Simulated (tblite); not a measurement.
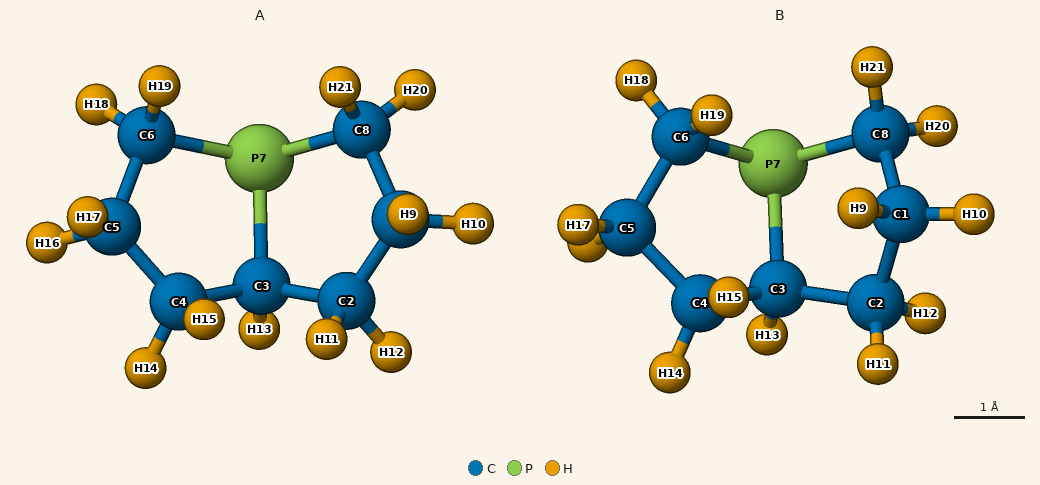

Two geometries of C$_{7}$H$_{13}$P, drawn at one scale. One is the start of a relaxation, the other its converged end. Style: ball-and-stick. Shown face on.

Computed with GFN2-xTB geometry optimisation, gas phase (tblite 0.8.0). 

> Which of the two is the end point?

Structure B is the relaxed one. After 103 geometry steps the energy has fallen by 144.5 kJ/mol. H9 moves most after the best rigid fit: 1.00 Å. Largest moves by element: H 1.00 Å, C 0.38 Å, P 0.18 Å. Near-neighbour distances that change, for instance: C4–C5 1.442 → 1.524 Å, C1–C2 1.446 → 1.525 Å, C2–C3 1.456 → 1.530 Å, C3–C4 1.479 → 1.537 Å. Bond angles that change, for instance: C6–P7–C8 112.3° → 101.1°, C1–C2–C3 117.0° → 107.0°, C4–C5–C6 115.3° → 106.2°. The run took 0.82 s on 1 thread of Arm Neoverse V1, with other jobs on the host.
